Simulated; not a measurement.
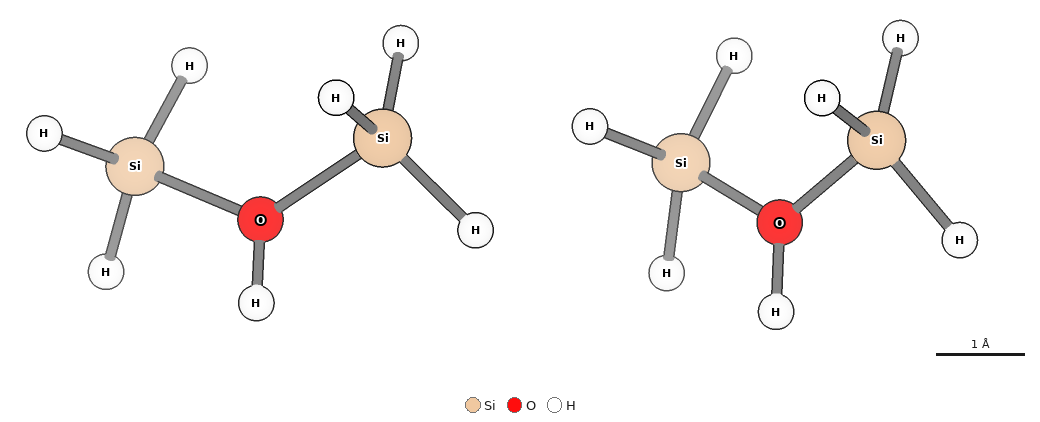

Two geometries of Si2H7O (charge +1), drawn at one scale. One is the start of a relaxation, the other its converged end. Style: ball-and-stick. Shown at a tilt.

Level of theory: RKS PBE-D4/def2-SVP. Set-up: force threshold 0.03 eV/Å; at most 250 steps.

> Which of the two is the end point?

The left one is the relaxed one. After 6 geometry steps the energy has fallen by 77.3 kcal/mol. The largest force component goes from 8.7 to 0.0042 eV/Å. The largest moves after the best rigid fit, 0.52 Å, are those of H atoms. By element the largest moves are H 0.52 Å, Si 0.35 Å, O 0.04 Å. Near-neighbour distances that change, for instance: Si–Si 2.631 → 3.328 Å, O–Si 1.549 → 1.835 Å, H–Si 1.578 → 1.489 Å, H–O 1.046 → 0.983 Å. Among the angles between lasting bonds that change: Si–O–Si 116.2° → 130.2°, O–Si–H 89.0° → 101.7°, O–Si–H 109.3° → 100.8°.

Cost: the run behind this (10 atoms in its input) took 10 s (wall time) on 2 threads of Arm Neoverse V1. Command: `dft run in.yaml --threads 2 --pin off --events-out ev --progress --plain --max-ram 4352MiB`. The host was shared with other jobs. The program was a development build.
